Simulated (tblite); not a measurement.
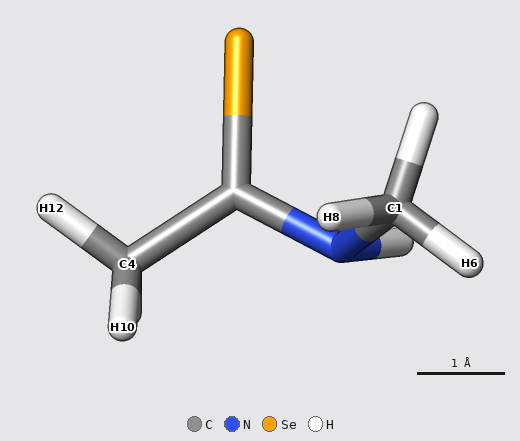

*The input geometry (stick view, seen at a tilt; atoms are numbered from 1 in the order of the input).*

## Run report: C₃H₇NSe, saddle-point search

System: C₃H₇NSe, SMILES CNC(C)=[Se].
Method: GFN2-xTB saddle search (eigenvector following) and harmonic vibrations, gas phase (tblite 0.8.0).

### Input
```
{"job": {"xc": "GFN2-xTB", "basis": "xTB", "kind": "saddle"}, "charge": 0, "multiplicity": 1}
C     -0.762246     1.887850    -1.386659
N     -0.578061     0.869193    -0.362988
C      0.758423     0.645505     0.018171
C      1.362354    -0.702976    -0.200700
Se     1.639968     1.975239     0.770398
H     -1.809972     1.887294    -1.681627
H     -0.484130     2.900443    -1.065883
H     -0.158150     1.613263    -2.250606
H     -1.146549     1.088950     0.451673
H      1.072807    -1.108366    -1.171021
H      1.005736    -1.392704     0.567358
H      2.445632    -0.652329    -0.131335
```

The first line tells a small driver script what to run in tblite; the rest is the geometry in Å.

Run on 1 CPU thread, shared host.

Launched with:
```bash
OMP_NUM_THREADS=1 python <driver script> task.json out
```

### What the program printed
```
step      E/eV     max force
  0    -436.79335   0.8792
  1    -436.86163   0.3052
  2    -436.86918   0.3292
  3    -436.87237   0.0385
  4    -436.87297   0.0304
  5    -436.87275   0.1582
  6    -436.87375   0.0273
  7    -436.87417   0.0843
  8    -436.87410   0.0112
  9    -436.87439   0.0272
 10    -436.87454   0.0295
 11    -436.87459   0.0017
lowest wavenumbers (cm-1): -210.0 109.9 193.4 200.7 315.9 342.3
```

### Trajectory as extended XYZ (Å, eV, eV/Å), 12 frames, from step=0 to step=11
```
12
Properties=species:S:1:pos:R:3:forces:R:3 step=0 energy=-436.79335
C    -0.7622    1.8879   -1.3867   -0.0470  -0.1120  -0.0260
N    -0.5781    0.8692   -0.3630   -0.2630  -0.7260  -0.3110
C     0.7584    0.6455    0.0182   -0.1310   0.1470   0.0200
C     1.3624   -0.7030   -0.2007   -0.2500   0.2000  -0.1120
Se    1.6400    1.9752    0.7704    0.7300   0.3200   0.3710
H    -1.8100    1.8873   -1.6816   -0.0120   0.0020   0.0280
H    -0.4841    2.9004   -1.0659    0.0660  -0.0470   0.0400
H    -0.1581    1.6133   -2.2506    0.0140   0.0290  -0.0080
H    -1.1465    1.0889    0.4517    0.0330   0.0380  -0.0520
H     1.0728   -1.1084   -1.1710   -0.0690   0.0560   0.0680
H     1.0057   -1.3927    0.5674   -0.0690   0.0400  -0.0410
H     2.4456   -0.6523   -0.1313   -0.0010   0.0540   0.0220
12
Properties=species:S:1:pos:R:3:forces:R:3 step=1 energy=-436.86163
C    -0.7635    1.8572   -1.3871   -0.0310  -0.0300  -0.0260
N    -0.5653    0.8372   -0.3654   -0.0990  -0.2220  -0.1020
C     0.7756    0.6784    0.0335   -0.0570   0.0360   0.0100
C     1.3547   -0.6710   -0.2004   -0.0670  -0.0130  -0.0020
Se    1.6979    1.9975    0.7786    0.2570   0.1060   0.1260
H    -1.8218    1.8868   -1.6415    0.0320   0.0030   0.0140
H    -0.4401    2.8588   -1.0713    0.0100  -0.0430  -0.0020
H    -0.1953    1.5698   -2.2725   -0.0140   0.0180   0.0210
H    -1.1453    1.0609    0.4409    0.0160   0.0100  -0.0180
H     1.0913   -1.0222   -1.2002    0.0100   0.0370   0.0840
H     0.9219   -1.3800    0.5143    0.0220   0.0950  -0.1000
H     2.4359   -0.6620   -0.0722   -0.0790   0.0040  -0.0070
12
Properties=species:S:1:pos:R:3:forces:R:3 step=2 energy=-436.86918
C    -0.7701    1.8383   -1.3834    0.0020  -0.0170   0.0060
N    -0.5601    0.8316   -0.3499   -0.0200  -0.0360  -0.0370
C     0.7864    0.6950    0.0405    0.0070  -0.0050   0.0140
C     1.3498   -0.6573   -0.2016   -0.0090  -0.1800   0.0500
Se    1.7465    2.0102    0.7578    0.0410   0.0050   0.0220
H    -1.8287    1.8643   -1.6298   -0.0160   0.0010   0.0040
H    -0.4437    2.8413   -1.0801    0.0050   0.0040   0.0020
H    -0.2074    1.5446   -2.2690   -0.0020  -0.0080  -0.0030
H    -1.1343    1.0679    0.4568    0.0020   0.0060  -0.0020
H     1.1403   -0.9602   -1.2343    0.0610   0.0440   0.2080
H     0.8430   -1.3844    0.4531    0.1450   0.2110  -0.2070
H     2.4241   -0.6799   -0.0032   -0.2150  -0.0260  -0.0560
12
Properties=species:S:1:pos:R:3:forces:R:3 step=3 energy=-436.87237
C    -0.7677    1.8414   -1.3850   -0.0190   0.0130  -0.0220
N    -0.5574    0.8240   -0.3634   -0.0100   0.0070  -0.0010
C     0.7864    0.6971    0.0407   -0.0120   0.0010   0.0000
C     1.3499   -0.6550   -0.1971    0.0270   0.0160   0.0150
Se    1.7436    2.0102    0.7665    0.0050   0.0050  -0.0010
H    -1.8308    1.8850   -1.6159    0.0380   0.0040   0.0050
H    -0.4215    2.8378   -1.0778   -0.0140  -0.0240  -0.0150
H    -0.2214    1.5444   -2.2813   -0.0210   0.0160   0.0260
H    -1.1456    1.0397    0.4389    0.0120   0.0000   0.0010
H     1.1291   -0.9669   -1.2165   -0.0030  -0.0080  -0.0280
H     0.8609   -1.3695    0.4656   -0.0270  -0.0240   0.0110
H     2.4204   -0.6768   -0.0179    0.0240  -0.0050   0.0080
12
Properties=species:S:1:pos:R:3:forces:R:3 step=4 energy=-436.87297
C    -0.7712    1.8399   -1.3854   -0.0080   0.0080  -0.0140
N    -0.5565    0.8254   -0.3615    0.0030  -0.0010  -0.0030
C     0.7883    0.6977    0.0398   -0.0010  -0.0030  -0.0010
C     1.3518   -0.6550   -0.1968    0.0090  -0.0180   0.0120
Se    1.7468    2.0102    0.7654    0.0010   0.0050  -0.0040
H    -1.8352    1.8854   -1.6096    0.0270   0.0000   0.0040
H    -0.4211    2.8363   -1.0836   -0.0090  -0.0140  -0.0100
H    -0.2315    1.5398   -2.2844   -0.0140   0.0090   0.0210
H    -1.1393    1.0459    0.4432    0.0000   0.0020   0.0050
H     1.1475   -0.9594   -1.2235    0.0080   0.0040   0.0150
H     0.8458   -1.3728    0.4524    0.0090   0.0130  -0.0260
H     2.4203   -0.6820    0.0007   -0.0230  -0.0050   0.0000
12
Properties=species:S:1:pos:R:3:forces:R:3 step=5 energy=-436.87275
C    -0.7768    1.8281   -1.3769    0.0090  -0.0110   0.0350
N    -0.5555    0.8327   -0.3357   -0.0040   0.0270   0.0040
C     0.7953    0.7040    0.0430    0.0080   0.0160   0.0100
C     1.3456   -0.6526   -0.1983    0.0410  -0.0900  -0.0100
Se    1.7824    2.0245    0.7196   -0.0430  -0.0460  -0.0210
H    -1.8364    1.8521   -1.6120   -0.0700   0.0040  -0.0060
H    -0.4463    2.8338   -1.0913    0.0130   0.0310   0.0190
H    -0.2252    1.5225   -2.2635    0.0250  -0.0170  -0.0490
H    -1.1271    1.0697    0.4730    0.0190  -0.0030  -0.0140
H     1.2129   -0.9107   -1.2544    0.0280   0.0230   0.1540
H     0.7776   -1.3878    0.3808    0.0610   0.0910  -0.0800
H     2.3992   -0.7050    0.0724   -0.0880  -0.0280  -0.0410
12
Properties=species:S:1:pos:R:3:forces:R:3 step=6 energy=-436.87375
C    -0.7745    1.8352   -1.3836   -0.0010   0.0010  -0.0010
N    -0.5557    0.8283   -0.3529    0.0000   0.0020   0.0010
C     0.7915    0.6997    0.0406    0.0000  -0.0010   0.0000
C     1.3517   -0.6541   -0.1973    0.0010  -0.0170   0.0010
Se    1.7561    2.0142    0.7546    0.0000   0.0000  -0.0020
H    -1.8384    1.8767   -1.6058    0.0040   0.0000   0.0020
H    -0.4264    2.8342   -1.0900   -0.0020  -0.0030  -0.0020
H    -0.2364    1.5304   -2.2811   -0.0030   0.0000   0.0040
H    -1.1316    1.0583    0.4544    0.0020   0.0000  -0.0010
H     1.1766   -0.9410   -1.2350    0.0090   0.0060   0.0200
H     0.8192   -1.3780    0.4230    0.0110   0.0150  -0.0200
H     2.4137   -0.6925    0.0299   -0.0200  -0.0030  -0.0010
12
Properties=species:S:1:pos:R:3:forces:R:3 step=7 energy=-436.87417
C    -0.7795    1.8295   -1.3811    0.0010   0.0010   0.0000
N    -0.5541    0.8311   -0.3436    0.0010   0.0040   0.0010
C     0.7959    0.7026    0.0408    0.0000  -0.0030   0.0010
C     1.3521   -0.6527   -0.1969    0.0010  -0.0540  -0.0070
Se    1.7683    2.0201    0.7387   -0.0020  -0.0030  -0.0030
H    -1.8453    1.8722   -1.5937    0.0020   0.0010   0.0010
H    -0.4259    2.8301   -1.0999   -0.0020  -0.0040  -0.0020
H    -0.2510    1.5151   -2.2810   -0.0030   0.0000   0.0040
H    -1.1227    1.0693    0.4666    0.0020   0.0000  -0.0030
H     1.2221   -0.9150   -1.2498    0.0160   0.0120   0.0730
H     0.7818   -1.3843    0.3818    0.0470   0.0510  -0.0480
H     2.4042   -0.7065    0.0749   -0.0630  -0.0050  -0.0180
12
Properties=species:S:1:pos:R:3:forces:R:3 step=8 energy=-436.87410
C    -0.7765    1.8328   -1.3826    0.0000   0.0000   0.0000
N    -0.5551    0.8296   -0.3489    0.0000   0.0010   0.0010
C     0.7932    0.7008    0.0408    0.0000   0.0000   0.0000
C     1.3517   -0.6537   -0.1973    0.0000  -0.0070   0.0000
Se    1.7611    2.0163    0.7483    0.0000   0.0000  -0.0010
H    -1.8410    1.8742   -1.6016    0.0000   0.0000   0.0010
H    -0.4270    2.8327   -1.0940    0.0000  -0.0010  -0.0010
H    -0.2416    1.5244   -2.2806   -0.0010  -0.0010   0.0010
H    -1.1279    1.0635    0.4595    0.0010   0.0010   0.0000
H     1.1948   -0.9307   -1.2402    0.0050   0.0030   0.0080
H     0.8048   -1.3802    0.4059    0.0030   0.0060  -0.0090
H     2.4093   -0.6984    0.0473   -0.0080  -0.0020   0.0010
12
Properties=species:S:1:pos:R:3:forces:R:3 step=9 energy=-436.87439
C    -0.7794    1.8297   -1.3812    0.0000   0.0000   0.0000
N    -0.5543    0.8311   -0.3440    0.0000   0.0010   0.0010
C     0.7955    0.7024    0.0408    0.0000  -0.0010   0.0000
C     1.3520   -0.6529   -0.1970    0.0000  -0.0170  -0.0030
Se    1.7675    2.0195    0.7396    0.0000  -0.0010  -0.0010
H    -1.8451    1.8728   -1.5938    0.0010   0.0000   0.0010
H    -0.4255    2.8301   -1.0998   -0.0010  -0.0020  -0.0010
H    -0.2510    1.5153   -2.2811   -0.0020   0.0000   0.0020
H    -1.1231    1.0692    0.4660    0.0010   0.0000  -0.0010
H     1.2212   -0.9161   -1.2478    0.0060   0.0050   0.0240
H     0.7845   -1.3835    0.3823    0.0140   0.0160  -0.0170
H     2.4034   -0.7062    0.0728   -0.0210  -0.0020  -0.0040
12
Properties=species:S:1:pos:R:3:forces:R:3 step=10 energy=-436.87454
C    -0.7823    1.8268   -1.3799    0.0000   0.0010  -0.0010
N    -0.5535    0.8325   -0.3393    0.0000   0.0010   0.0000
C     0.7975    0.7038    0.0408    0.0000  -0.0010   0.0000
C     1.3524   -0.6522   -0.1966    0.0010  -0.0190  -0.0040
Se    1.7737    2.0226    0.7307   -0.0010  -0.0010  -0.0010
H    -1.8493    1.8724   -1.5856    0.0020   0.0000   0.0000
H    -0.4233    2.8274   -1.1058   -0.0010  -0.0020  -0.0010
H    -0.2610    1.5061   -2.2817   -0.0020   0.0010   0.0030
H    -1.1186    1.0746    0.4721    0.0010   0.0000  -0.0010
H     1.2484   -0.9019   -1.2541    0.0050   0.0040   0.0280
H     0.7653   -1.3864    0.3580    0.0170   0.0180  -0.0160
H     2.3966   -0.7142    0.0982   -0.0230  -0.0020  -0.0070
12
Properties=species:S:1:pos:R:3:forces:R:3 step=11 energy=-436.87459
C    -0.7833    1.8258   -1.3795    0.0000   0.0000   0.0000
N    -0.5534    0.8331   -0.3377    0.0000   0.0000   0.0000
C     0.7981    0.7042    0.0408    0.0000   0.0000   0.0000
C     1.3524   -0.6521   -0.1966    0.0000  -0.0010   0.0000
Se    1.7756    2.0232    0.7281    0.0000   0.0000   0.0000
H    -1.8506    1.8719   -1.5833    0.0000   0.0000   0.0000
H    -0.4230    2.8266   -1.1078    0.0000   0.0000   0.0000
H    -0.2639    1.5032   -2.2816    0.0000   0.0000   0.0000
H    -1.1170    1.0769    0.4742    0.0000   0.0000   0.0000
H     1.2572   -0.8975   -1.2551    0.0000   0.0000   0.0010
H     0.7601   -1.3869    0.3496    0.0010   0.0010  -0.0010
H     2.3936   -0.7170    0.1056   -0.0010   0.0000   0.0000
```

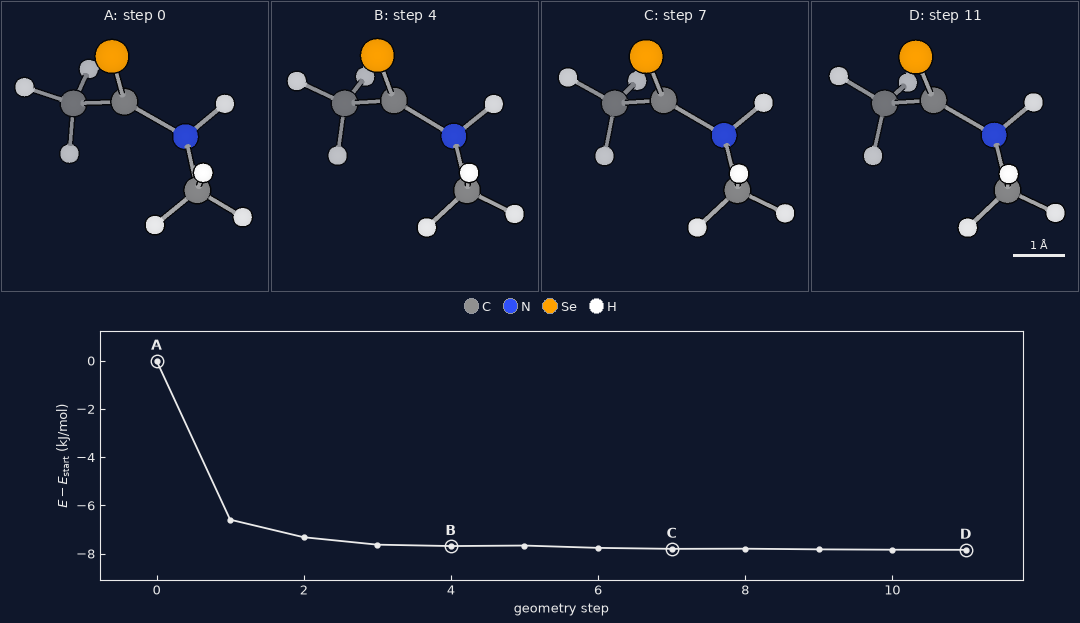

*Frames of the saddle-point search (ball-and-stick view, seen at a tilt) above the curves, on which the letters mark them (steps are counted from 0).*

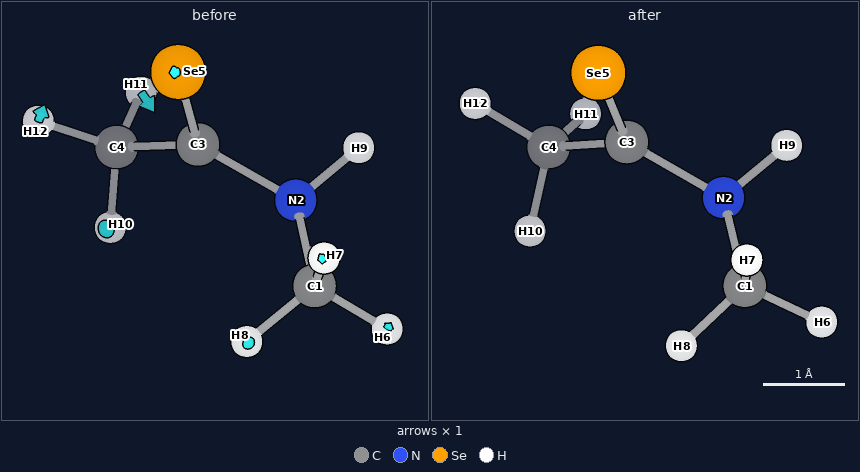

*Before (left) and after (right) the saddle-point search, at one scale (ball-and-stick view, seen at a tilt). The teal arrows give the displacements, at true length.*

H11 moves most after the best rigid fit: 0.33 Å. Largest moves by element: H 0.33 Å, Se 0.15 Å, C 0.07 Å, N 0.05 Å. Distances before and after: C3–Se5 1.764 → 1.780 Å, C3–C4 1.494 → 1.484 Å. Among the angles that change: N2–C3–Se5 118.0° → 124.2°, N2–C3–C4 119.2° → 113.5°. Over 11 geometry steps the energy falls by 7.84 kJ/mol. The largest force component goes from 0.73 to 0.001 eV/Å. (Atoms are counted from 1 in the order of the input.)

### Summary

```tsv
quantity	value
outcome	converged
total energy	−436.8746 eV
point group	C1
wall time	2.2 s
peak memory	0.19 GiB
```

Hardware: one thread of Arm Neoverse V1. The machine was shared with other jobs.
